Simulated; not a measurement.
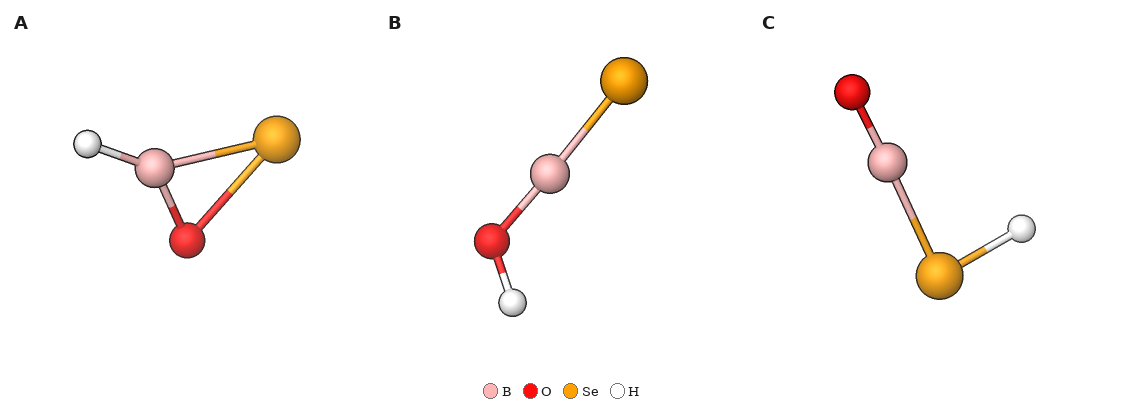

3 stationary structures of one formula. Geometries: PBE0-D4/def2-TZVP. Electronic energies: PBE0-D4/def2-TZVP, without zero-point energy. No frequency run is at hand to confirm each as a minimum.

**Which structure is the most stable?**

B is lowest; C lies 0.125 eV above it, A lies 1.867 eV above it (Cs).

Run times: 3 timed runs behind this (inputs of 4 atoms) took 11 to 18 s of wall time each, on 2 threads of Arm Neoverse V1. The hosts were shared with other jobs. The program was a development build.
